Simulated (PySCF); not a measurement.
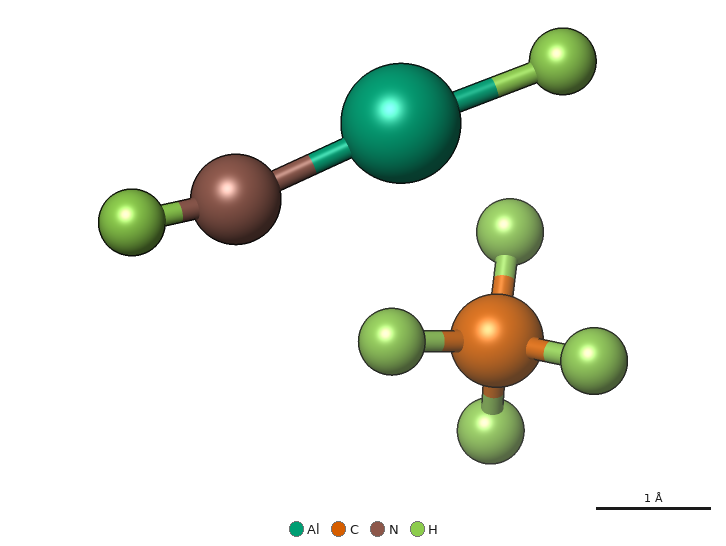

The geometry was computed by an optimisation with PBE0-D4/def2-TZVP. No frequency run is at hand to confirm it as a minimum.

> Give the formula.

CH6AlN, 9 atoms: 1 carbon, 6 hydrogen, 1 aluminium and 1 nitrogen. Judged by distances it falls into 2 fragments: AlH2N, CH4.

> How many bonds of each kind are drawn?

4 C–H, 1 Al–H, 1 Al–N, 1 N–H. Sticks follow a distance rule.

The PBE0-D4/def2-TZVP run behind this (9 atoms in its input) took 3.3 min (wall time) on 4 threads of Arm Neoverse V1. The host was shared with other jobs.
